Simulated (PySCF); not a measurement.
# C6H12O2: runs on many settings

Which settings matter for C6H12O2 (`CCOCCC(C)=O`)?

Programs: PySCF 2.14.0, with density-fitted response routines of our own. Each step states its level of theory. These are calculated values for one molecule, in the gas phase or a continuum, unless marked as measured. Atoms count from 0, in the outputs and in this text.

## Step 1: The starting structure

20 atoms, charge 0, multiplicity 1; geometry from: GFN2-xTB.

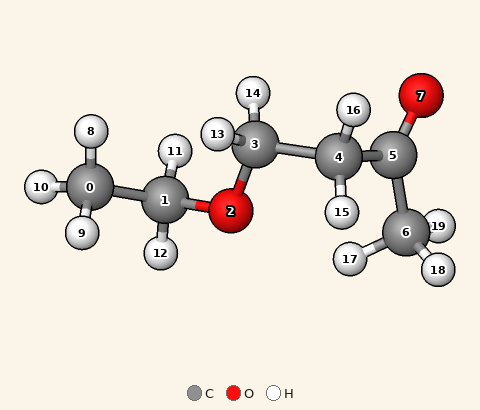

As it starts; carbon grey, oxygen red, hydrogen white, atoms numbered.

## Step 2: NMR shieldings: PBE0/pcSseg-1

What the job is given:

```
{"job": {"kind": "nmr", "xc": "PBE0", "basis": "pcSseg-1"}, "charge": 0, "multiplicity": 1}
C     -2.882326    -0.628804    -0.361816
C     -1.545852    -0.346695    -1.044743
O     -0.422645    -0.559051    -0.218576
C     -0.275027     0.367594     0.834706
C      1.160447     0.293226     1.370130
C      2.109267     0.875205     0.337270
C      2.632468    -0.121916    -0.654469
O      2.374569     2.050386     0.308284
H     -3.084583     0.100558     0.418913
H     -2.870900    -1.622319     0.079746
H     -3.682002    -0.578502    -1.095532
H     -1.534612     0.684609    -1.430377
H     -1.404335    -1.035709    -1.881904
H     -0.974868     0.136055     1.650601
H     -0.482392     1.386973     0.476636
H      1.401157    -0.747951     1.578580
H      1.215966     0.884823     2.284282
H      1.789871    -0.677318    -1.061355
H      3.287142    -0.827040    -0.146108
H      3.183507     0.376555    -1.447305
```

Method: GIAO PBE0/pcSseg-1 NMR shielding, non-relativistic, gas phase.

Launch:

```console
$ OMP_NUM_THREADS=1 python probes_run.py task.json out
```

One launch serves the whole session: the jobs run in the order shown.

What it wrote:

```text
coarse grid: 16128 points
cycle   1  E = -385.5683197986  dE =  9.445e-01  |g| = 9.216e-01  |ddm| = 3.750e+00
cycle   2  E = -385.1989515342  dE =  3.694e-01  |g| = 1.677e+00  |ddm| = 2.403e+00
cycle   3  E = -385.7250564632  dE = -5.261e-01  |g| = 2.297e-01  |ddm| = 1.821e+00
cycle   4  E = -385.7355309097  dE = -1.047e-02  |g| = 7.841e-02  |ddm| = 2.236e-01
cycle   5  E = -385.7365041750  dE = -9.733e-04  |g| = 2.843e-02  |ddm| = 7.124e-02
cycle   6  E = -385.7366552291  dE = -1.511e-04  |g| = 4.934e-03  |ddm| = 2.218e-02
cycle   7  E = -385.7366596604  dE = -4.431e-06  |g| = 1.035e-03  |ddm| = 3.901e-03
final grid: 154128 points
cycle   8  E = -385.8068901119  dE = -2.897e-05  |g| = 1.578e-02  |ddm| = 2.967e-02
cycle   9  E = -385.8067954365  dE =  9.468e-05  |g| = 2.759e-02  |ddm| = 2.828e-02
cycle  10  E = -385.8069365168  dE = -1.411e-04  |g| = 3.380e-03  |ddm| = 2.011e-02
cycle  11  E = -385.8069387009  dE = -2.184e-06  |g| = 4.394e-04  |ddm| = 2.442e-03
cycle  12  E = -385.8069387298  dE = -2.883e-08  |g| = 1.867e-04  |ddm| = 4.858e-04
cycle  13  E = -385.8069387367  dE = -6.938e-09  |g| = 2.335e-05  |ddm| = 1.748e-04
cycle  14  E = -385.8069387368  dE = -1.169e-10  |g| = 7.945e-06  |ddm| = 3.343e-05
converged SCF energy = -385.8069387368

GIAO shielding tensors (ppm)
atom      isotropic    diamagn.    paramagn.     s11        s22        s33       span
  0 C      171.141     248.699     -77.557    152.942    174.480    186.001     33.059
  1 C      116.088     243.493    -127.405     84.304     96.594    167.365     83.061
  2 O      284.343     401.467    -117.124    234.134    286.192    332.702     98.568
  3 C      114.134     247.574    -133.440     84.016    103.164    155.221     71.205
  4 C      139.804     253.143    -113.339    124.189    135.750    159.474     35.285
  5 C      -27.999     250.269    -278.268   -114.724    -72.915    103.641    218.365
  6 C      150.922     252.622    -101.699    126.311    135.393    191.063     64.752
  7 O     -333.849     398.171    -732.020   -906.873   -419.400    324.728   1231.601
  8 H       30.080      30.446      -0.366     25.590     29.956     34.694      9.104
  9 H       30.568      29.627       0.941     26.830     28.573     36.300      9.469
 10 H       30.831      27.430       3.401     27.050     27.691     37.753     10.703
 11 H       28.202      31.639      -3.438     22.861     29.156     32.588      9.728
 12 H       27.540      30.603      -3.063     22.092     27.805     32.723     10.631
 13 H       27.441      32.677      -5.236     22.034     28.558     31.732      9.699
 14 H       28.579      33.408      -4.829     24.348     28.740     32.648      8.300
 15 H       28.941      32.881      -3.940     26.804     28.669     31.349      4.545
 16 H       29.794      31.191      -1.397     26.619     27.922     34.840      8.221
 17 H       28.632      32.646      -4.014     24.493     28.380     33.024      8.532
 18 H       29.554      28.707       0.847     26.597     28.558     33.507      6.909
 19 H       29.879      29.119       0.760     26.899     27.515     35.223      8.324
```

Wall time 32 s (1 thread of AMD EPYC 7R13, shared host); peak memory 0.78 GiB.

Shifts follow as δ = σ(reference) − σ, with reference shieldings (ppm) from runs at the same level and on the same kind of geometry: ¹H TMS 31.72, ¹³C TMS 186.9, ¹⁷O H2O 336.1. The references are single molecules in the gas phase, so shifts against H2O, NH3, PH3, H3PO4 or CFCl3 are not on the usual liquid scales and can be off by tens of ppm. Atoms listed in one row are averaged.

| atoms | environment | σ (ppm) | δ (ppm) | δ scaled to CDCl3 |
| --- | --- | --- | --- | --- |
| C5 | ketone carbonyl carbon | -28.0 | 214.9 | 207.9 |
| C3 | sp3 CH2 bonded to O | 114.1 | 72.8 | 69.1 |
| C1 | sp3 CH2 bonded to O | 116.1 | 70.8 | 67.2 |
| C4 | sp3 CH2 α to a carbonyl | 139.8 | 47.1 | 44.1 |
| C6 | methyl carbon α to a carbonyl | 150.9 | 36.0 | 33.2 |
| C0 | methyl carbon | 171.1 | 15.8 | 13.5 |
| H11, H12 | hydrogen on an sp3 CH2 bonded to O | 27.87 | 3.85 | 3.73 |
| H13, H14 | hydrogen on an sp3 CH2 bonded to O | 28.01 | 3.71 | 3.60 |
| H17, H18, H19 | hydrogen on a methyl carbon α to a carbonyl | 29.35 | 2.36 | 2.33 |
| H15, H16 | hydrogen on an sp3 CH2 α to a carbonyl | 29.37 | 2.35 | 2.32 |
| H8, H9, H10 | hydrogen on a methyl carbon | 30.49 | 1.22 | 1.26 |
| O7 | ketone oxygen | -333.8 | 669.9 | – |
| O2 | ether oxygen | 284.3 | 51.7 | – |

The scaled column applies a straight-line fit of computed shieldings to shifts measured in CDCl3 (root-mean-square error 0.16 ppm for H, 1.9 ppm for C).

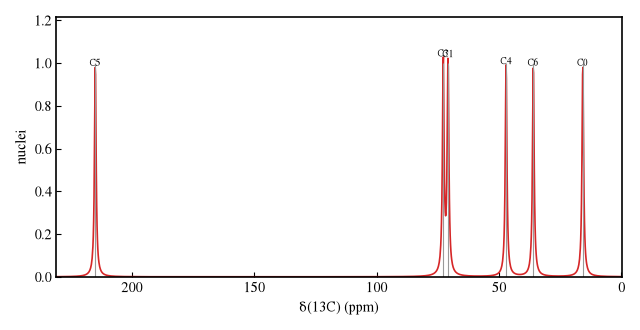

¹³C lines at the computed shifts, without couplings. Lines are broadened to a width of 0.80 ppm (Lorentzian).

Charges from the same density, by scheme (e):

| atoms | Mulliken | IAO | Hirshfeld | ESP fit |
| --- | --- | --- | --- | --- |
| C0 | -0.31 | -0.44 | -0.12 | -0.30 |
| C1 | 0.01 | -0.04 | 0.01 | 0.13 |
| O2 | -0.53 | -0.40 | -0.13 | -0.38 |
| C3 | 0.04 | -0.04 | 0.01 | 0.26 |
| C4 | -0.23 | -0.32 | -0.08 | -0.56 |
| C5 | 0.14 | 0.40 | 0.17 | 0.78 |
| C6 | -0.26 | -0.48 | -0.13 | -0.59 |
| O7 | -0.36 | -0.42 | -0.25 | -0.54 |

IAO charges:

C0 -0.44; C1 -0.04; O2 -0.40; C3 -0.04; C4 -0.32; C5 0.40; C6 -0.48; O7 -0.42; H8 0.14; H9 0.15; H10 0.15; H11 0.12; H12 0.15; H13 0.12; H14 0.12; H15 0.15; H16 0.16; H17 0.17; H18 0.16; H19 0.16

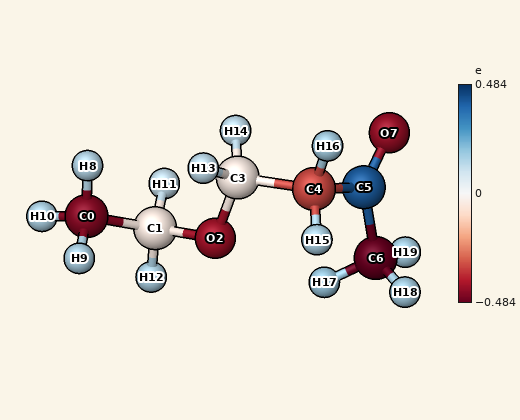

IAO charges, as colours on the atoms.

Mayer bond orders: C0–C1 1.05, C1–O2 0.92, O2–C3 0.91, C3–C4 1.04, C4–C5 0.96, C5–C6 1.00, C5–O7 2.03.

## Step 3: TDDFT and polarisability: PBE0/def2-SVPD

Settings changed since step 2:

```diff
@@ -1,2 +1,2 @@
-{"job": {"kind": "nmr", "xc": "PBE0", "basis": "pcSseg-1"}, "charge": 0, "multiplicity": 1}
+{"job": {"kind": "uv", "xc": "PBE0", "basis": "def2-SVPD", "nstates": 6, "ntriplets": 2}, "charge": 0, "multiplicity": 1}
 C     -2.882326    -0.628804    -0.361816
```

With the program's defaults for keys left out, this is: TDDFT PBE0/def2-SVPD, vertical, gas phase, core orbitals frozen in the response.

What it wrote:

```text
coarse grid: 16128 points
cycle   1  E = -385.3630228615  dE =  8.703e-01  |g| = 8.803e-01  |ddm| = 5.908e+00
cycle   2  E = -384.9834708367  dE =  3.796e-01  |g| = 1.653e+00  |ddm| = 2.850e+00
cycle   3  E = -385.5142893803  dE = -5.308e-01  |g| = 2.144e-01  |ddm| = 2.068e+00
cycle   4  E = -385.5235253560  dE = -9.236e-03  |g| = 7.660e-02  |ddm| = 3.164e-01
cycle   5  E = -385.5245057136  dE = -9.804e-04  |g| = 2.851e-02  |ddm| = 9.333e-02
cycle   6  E = -385.5246670256  dE = -1.613e-04  |g| = 4.401e-03  |ddm| = 3.459e-02
cycle   7  E = -385.5246707415  dE = -3.716e-06  |g| = 9.000e-04  |ddm| = 6.941e-03
final grid: 154128 points
cycle   8  E = -385.5933600490  dE = -4.166e-05  |g| = 1.454e-02  |ddm| = 1.594e-01
cycle   9  E = -385.5932755725  dE =  8.448e-05  |g| = 2.549e-02  |ddm| = 4.063e-02
cycle  10  E = -385.5934015606  dE = -1.260e-04  |g| = 3.158e-03  |ddm| = 2.516e-02
cycle  11  E = -385.5934035667  dE = -2.006e-06  |g| = 4.324e-04  |ddm| = 3.439e-03
cycle  12  E = -385.5934035960  dE = -2.931e-08  |g| = 1.897e-04  |ddm| = 6.567e-04
cycle  13  E = -385.5934036034  dE = -7.439e-09  |g| = 2.669e-05  |ddm| = 2.811e-04
cycle  14  E = -385.5934036036  dE = -1.696e-10  |g| = 8.024e-06  |ddm| = 7.965e-05
converged SCF energy = -385.5934036036

Static polarisability (au): isotropic 80.999, principal 72.788 78.809 91.401

Singlet excitations
state   eV       nm        f      main configurations
  1   4.4375    279.4   0.00028   H->L 0.95
  2   6.2084    199.7   0.00485   H-1->L 0.96
  3   6.8101    182.1   0.02119   H->L+1 0.74, H->L+2 0.20
  4   7.1834    172.6   0.01935   H->L+2 0.55, H-1->L+1 0.29, H->L+1 0.11
  5   7.3229    169.3   0.01504   H-1->L+1 0.62, H->L+2 0.20
  6   7.4382    166.7   0.00076   H->L+3 0.85

Triplet excitations (Tamm-Dancoff, eV): 3.8437 5.8540
```

It took 46 s on 1 thread of AMD EPYC 7R13, shared host; peak memory 1 GiB.

Frontier orbitals and where they lie:

| orbital | eV | atoms |
| --- | --- | --- |
| HOMO−3 | -9.86 | O7 30 %, C5 10 %, C4 10 % |
| HOMO−2 | -9.13 | O2 40 %, C1 13 %, C3 10 % |
| HOMO−1 | -7.75 | O2 55 %, C3 8 %, C1 8 % |
| HOMO | -7.10 | O7 56 %, C5 12 %, C4 11 % |
| LUMO | -0.39 | C5 36 %, O7 31 %, C6 7 % |
| LUMO+1 | 0.68 | C0 16 %, C1 13 %, C3 8 % |
| LUMO+2 | 1.04 | C6 16 %, H18 11 %, C0 10 % |

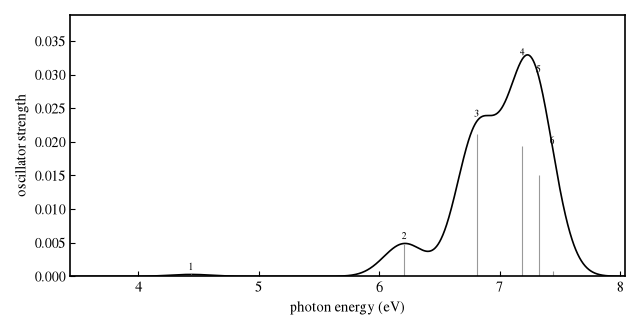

Absorption spectrum from the 6 singlet states computed; above the last one it falls off for lack of states. Lines are broadened to a width of 0.40 eV (Gaussian).

Ground-state properties from the same run:

| property | computed |
| --- | --- |
| dipole moment (D) | 3.03 |
| polarisability (Å³) | 12.00 |
| HOMO–LUMO gap (eV) | 6.71 |
| −ε(HOMO) (eV) | 7.10 |

[end of part 1 of 3]
